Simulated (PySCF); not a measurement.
Geometry relaxation of C3H7ClOSi

- system: C3H7ClOSi
- method: PBE0-D3(BJ)/def2-SVP geometry optimisation, gas phase (PySCF 2.14.0)

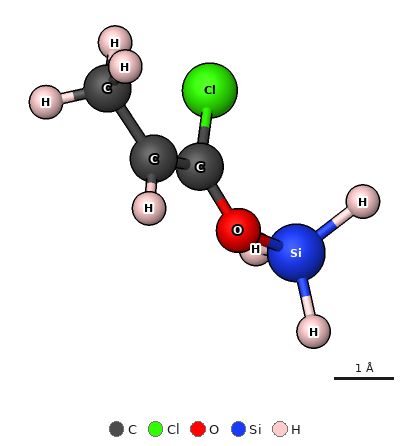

*The structure as given in the input (ball-and-stick view, seen at a tilt).*

Bond lengths as drawn: C–C 1.34 to 1.50 Å, C–Cl 1.74 Å, C–H 1.07 to 1.11 Å, C–O 1.31 Å, H–Si 1.45 to 1.47 Å and O–Si 1.64 Å.

Key numbers:

| quantity | value |
| --- | --- |
| outcome | converged |
| total energy | −942.585209 hartree |
| dipole moment | 0.25 D |
| point group | C1 |
| hardware | 1 CPU thread, shared host |
| wall time | 52 s |
| peak memory | 0.53 GiB |

The input:
```
{"job": {"xc": "PBE0", "basis": "def2-SVP", "d3": "d3bj", "grid": 1, "shake": 0.01, "kind": "geom"}, "charge": 0, "multiplicity": 1}
C      2.524210     0.061930    -0.020960
C      1.157970    -0.491920     0.278660
C     -0.030720     0.044240    -0.036480
Cl    -0.103910     1.566020    -0.875580
O     -1.174940    -0.526270     0.264340
Si    -2.723230    -0.042030    -0.004360
H      3.069380     0.247010     0.897930
H      3.091740    -0.601800    -0.643730
H      2.413000     1.037610    -0.533220
H      1.139120    -1.434100     0.815600
H     -2.974150     0.066460    -1.429030
H     -3.368620    -1.183430     0.627300
H     -3.014030     1.239410     0.649200
```

The first line tells a small driver script what to run in PySCF; the rest is the geometry in Å.

Launch command:
```bash
OMP_NUM_THREADS=1 python <driver script> task.json out
```

Output:
```
step   0  E = -942.57860051  max force = 0.031174
step   1  E = -942.58492237  max force = 0.006282
step   2  E = -942.58514571  max force = 0.002142
step   3  E = -942.58513179  max force = 0.002277
step   4  E = -942.58519819  max force = 0.000772
step   5  E = -942.58518608  max force = 0.001474
step   6  E = -942.58520619  max force = 0.000650
step   7  E = -942.58520911  max force = 0.000302
optimisation converged
```

Trajectory as extended XYZ (Å, eV, eV/Å), 8 frames, from step=0 to step=7:
```
13
Properties=species:S:1:pos:R:3:forces:R:3 step=0 energy=-25648.87015
C     2.5242    0.0619   -0.0210   -1.6030   1.0552   0.0151
C     1.1580   -0.4919    0.2787    0.5098   0.2655  -0.1832
C    -0.0307    0.0442   -0.0365    1.5885  -0.2315   0.1615
Cl   -0.1039    1.5660   -0.8756   -0.3573   0.3331  -0.2074
O    -1.1749   -0.5263    0.2643    0.6528  -0.3595   0.2512
Si   -2.7232   -0.0420   -0.0044   -0.5307   0.1159   0.1915
H     3.0694    0.2470    0.8979    0.3950  -0.0192   0.4995
H     3.0917   -0.6018   -0.6437    0.5847  -0.6360  -0.5538
H     2.4130    1.0376   -0.5332    0.2127  -0.2776   0.0313
H     1.1391   -1.4341    0.8156   -0.2784  -0.3217   0.1488
H    -2.9741    0.0665   -1.4290   -0.2746   0.0202  -0.7682
H    -3.3686   -1.1834    0.6273   -0.7359  -0.2965   0.1643
H    -3.0140    1.2394    0.6492   -0.1635   0.3521   0.2493
13
Properties=species:S:1:pos:R:3:forces:R:3 step=1 energy=-25649.04218
C     3.2029    0.5382    0.1842    0.2590  -0.1932  -0.0560
C     1.8918   -0.0871    0.4937   -0.0993  -0.0232   0.0331
C     0.6853    0.3959    0.1861   -0.3231   0.0683  -0.0161
Cl    0.4648    1.9175   -0.6724    0.0793  -0.0692   0.0311
O    -0.4634   -0.2135    0.4973   -0.0898  -0.0658   0.0147
Si   -2.0722    0.2575    0.2340    0.2105   0.0281  -0.0683
H     3.7814    0.7274    1.1061   -0.0293  -0.0093  -0.0612
H     3.8228   -0.1287   -0.4502   -0.1116   0.1355   0.1362
H     3.0832    1.4901   -0.3452   -0.0159   0.0787  -0.0331
H     1.8660   -1.0404    1.0333    0.0172   0.0436  -0.0315
H    -2.3573    0.3504   -1.2278    0.0088   0.0408   0.0549
H    -2.8938   -0.8274    0.8307    0.0936  -0.0521   0.0310
H    -2.3623    1.5424    0.9293    0.0006   0.0178  -0.0347
13
Properties=species:S:1:pos:R:3:forces:R:3 step=2 energy=-25649.04826
C     3.2005    0.5389    0.1845    0.0023   0.0035  -0.0334
C     1.8831   -0.0802    0.4946   -0.0218  -0.1070   0.0784
C     0.6718    0.3921    0.1891    0.0424   0.1102  -0.0717
Cl    0.4758    1.9088   -0.6781   -0.0845  -0.0052   0.0020
O    -0.4714   -0.2228    0.4974    0.0402  -0.0169  -0.0019
Si   -2.0691    0.2593    0.2304    0.0244  -0.0087   0.0053
H     3.7775    0.7297    1.1047   -0.0127   0.0027   0.0030
H     3.8173   -0.1284   -0.4417   -0.0249   0.0088   0.0160
H     3.0845    1.4920   -0.3492    0.0014  -0.0021   0.0085
H     1.8615   -1.0310    1.0357    0.0209  -0.0183   0.0069
H    -2.3551    0.3662   -1.2273   -0.0011   0.0283   0.0053
H    -2.8666   -0.8430    0.8277    0.0145  -0.0090   0.0054
H    -2.3607    1.5407    0.9315   -0.0010   0.0138  -0.0238
13
Properties=species:S:1:pos:R:3:forces:R:3 step=3 energy=-25649.04788
C     3.1949    0.5392    0.1881   -0.0691   0.0587   0.0128
C     1.8786   -0.0839    0.4980    0.0683   0.1171  -0.0562
C     0.6716    0.3936    0.1815    0.0510  -0.0185   0.0112
Cl    0.4419    1.9029   -0.6883    0.0949  -0.0090   0.0086
O    -0.4641   -0.2294    0.4914   -0.0583  -0.0816   0.0233
Si   -2.0564    0.2607    0.2281   -0.0748  -0.0213   0.0386
H     3.7676    0.7354    1.1087    0.0125   0.0133   0.0266
H     3.8134   -0.1271   -0.4318    0.0436  -0.0480  -0.0503
H     3.0765    1.4912   -0.3492   -0.0005  -0.0287   0.0182
H     1.8573   -1.0334    1.0409   -0.0128  -0.0025  -0.0007
H    -2.3463    0.3832   -1.2262   -0.0151   0.0049  -0.0198
H    -2.8411   -0.8510    0.8249   -0.0298   0.0124  -0.0076
H    -2.3448    1.5409    0.9329   -0.0101   0.0031  -0.0046
13
Properties=species:S:1:pos:R:3:forces:R:3 step=4 energy=-25649.04969
C     3.1939    0.5426    0.1869    0.0010   0.0026   0.0116
C     1.8821   -0.0869    0.4997    0.0076   0.0397  -0.0149
C     0.6735    0.3869    0.1844    0.0147   0.0014   0.0034
Cl    0.4620    1.8987   -0.6857   -0.0019  -0.0057   0.0025
O    -0.4669   -0.2326    0.4922   -0.0022  -0.0260  -0.0058
Si   -2.0608    0.2597    0.2284   -0.0204  -0.0095   0.0205
H     3.7677    0.7423    1.1068    0.0045   0.0051   0.0075
H     3.8151   -0.1219   -0.4353    0.0136  -0.0120  -0.0131
H     3.0694    1.4930   -0.3499    0.0016  -0.0107   0.0074
H     1.8648   -1.0366    1.0430   -0.0020   0.0025  -0.0033
H    -2.3498    0.3839   -1.2268   -0.0048   0.0041  -0.0074
H    -2.8542   -0.8473    0.8225   -0.0090   0.0053  -0.0038
H    -2.3475    1.5406    0.9327   -0.0027   0.0031  -0.0046
13
Properties=species:S:1:pos:R:3:forces:R:3 step=5 energy=-25649.04935
C     3.2033    0.5419    0.1901   -0.0272   0.0173  -0.0237
C     1.8828   -0.0743    0.4925   -0.0223  -0.0758   0.0493
C     0.6709    0.3924    0.1782    0.0257   0.0511  -0.0168
Cl    0.4524    1.9032   -0.6919    0.0076  -0.0036  -0.0002
O    -0.4678   -0.2320    0.4878    0.0170  -0.0112  -0.0147
Si   -2.0663    0.2542    0.2305    0.0170   0.0064   0.0018
H     3.7721    0.7367    1.1148   -0.0116  -0.0017  -0.0047
H     3.8235   -0.1296   -0.4279   -0.0175   0.0115   0.0125
H     3.0925    1.4927   -0.3477   -0.0009   0.0204  -0.0110
H     1.8610   -1.0238    1.0361    0.0016  -0.0128   0.0057
H    -2.3609    0.3804   -1.2240    0.0013   0.0005   0.0036
H    -2.8593   -0.8534    0.8242    0.0080  -0.0031   0.0009
H    -2.3550    1.5338    0.9365    0.0012   0.0008  -0.0027
13
Properties=species:S:1:pos:R:3:forces:R:3 step=6 energy=-25649.04990
C     3.1990    0.5434    0.1893   -0.0048   0.0056  -0.0100
C     1.8829   -0.0799    0.4958   -0.0044  -0.0334   0.0254
C     0.6725    0.3889    0.1801    0.0043   0.0321  -0.0068
Cl    0.4571    1.8999   -0.6902    0.0012  -0.0035  -0.0004
O    -0.4669   -0.2340    0.4884    0.0015  -0.0158  -0.0130
Si   -2.0638    0.2555    0.2296    0.0066   0.0058   0.0035
H     3.7691    0.7415    1.1123   -0.0046   0.0001  -0.0018
H     3.8207   -0.1248   -0.4300   -0.0069   0.0061   0.0063
H     3.0815    1.4937   -0.3485   -0.0005   0.0076  -0.0036
H     1.8634   -1.0294    1.0396    0.0013  -0.0030   0.0001
H    -2.3567    0.3827   -1.2251    0.0004   0.0002   0.0021
H    -2.8589   -0.8510    0.8223    0.0052  -0.0024   0.0006
H    -2.3506    1.5356    0.9355    0.0006   0.0007  -0.0023
13
Properties=species:S:1:pos:R:3:forces:R:3 step=7 energy=-25649.04998
C     3.1964    0.5467    0.1911   -0.0002   0.0002   0.0007
C     1.8830   -0.0823    0.4979   -0.0023   0.0022   0.0032
C     0.6732    0.3853    0.1780    0.0045   0.0083   0.0075
Cl    0.4584    1.8949   -0.6945   -0.0014  -0.0025  -0.0009
O    -0.4662   -0.2389    0.4837    0.0003  -0.0119  -0.0155
Si   -2.0621    0.2547    0.2284   -0.0019   0.0044   0.0060
H     3.7647    0.7494    1.1141   -0.0004   0.0008   0.0006
H     3.8216   -0.1197   -0.4262    0.0008   0.0006   0.0006
H     3.0748    1.4954   -0.3488   -0.0001   0.0006   0.0001
H     1.8653   -1.0312    1.0429   -0.0001   0.0000  -0.0013
H    -2.3571    0.3880   -1.2251   -0.0002  -0.0019  -0.0001
H    -2.8570   -0.8532    0.8188    0.0004  -0.0007  -0.0003
H    -2.3458    1.5331    0.9387    0.0005  -0.0001  -0.0006
```

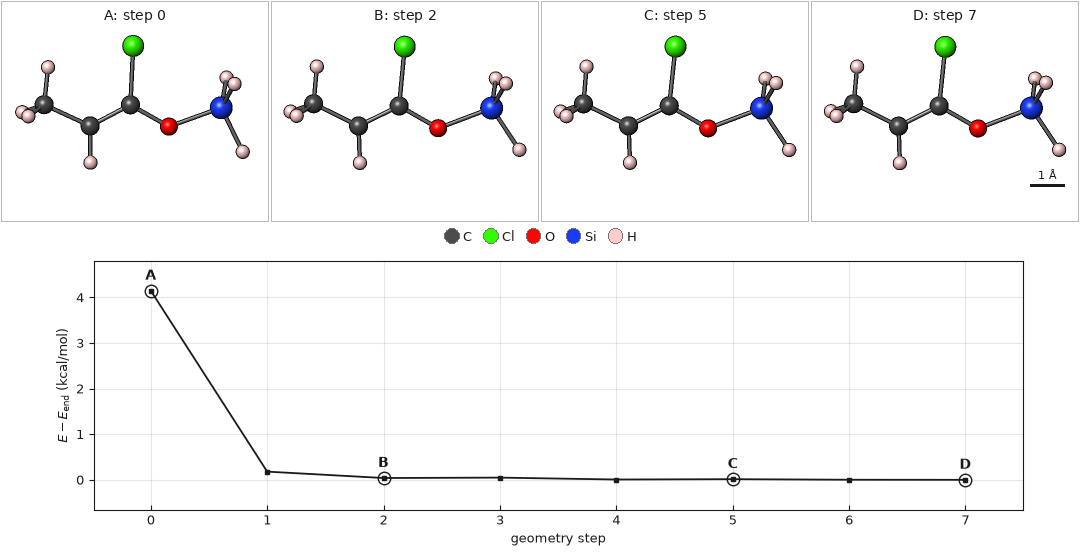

*Frames of the relaxation (ball-and-stick view, seen on its broad side) above the curves, on which the letters mark them (steps are counted from 0).*

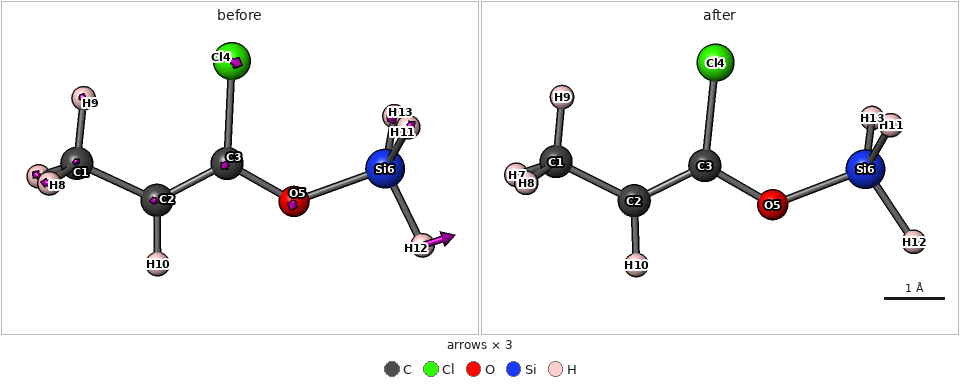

*Before (left) and after (right) the relaxation, at one scale (ball-and-stick view, seen on its broad side). The pink arrows give the displacements, magnified 3 times.*

After 7 geometry steps the energy has fallen by 4.15 kcal/mol. Largest force component: 1.6 eV/Å at the start, 0.015 eV/Å at the end. H12 moves most after the best rigid fit: 0.20 Å. By element the largest moves are H 0.20 Å, Cl 0.08 Å, O 0.07 Å, C 0.06 Å, Si 0.01 Å. Distances before and after: O5–Si6 1.644 → 1.690 Å, Si6–H11 1.451 → 1.489 Å, Si6–H12 1.455 → 1.486 Å, C1–H8 1.073 → 1.103 Å. Among the angles that change: O5–Si6–H12 96.6° → 103.1°, H11–Si6–H12 114.1° → 110.4°, C1–C2–H10 115.7° → 118.9°. (Atoms are counted from 1 in the order of the input.)

Hardware: one thread of Arm Neoverse V1. The machine was shared with other jobs.
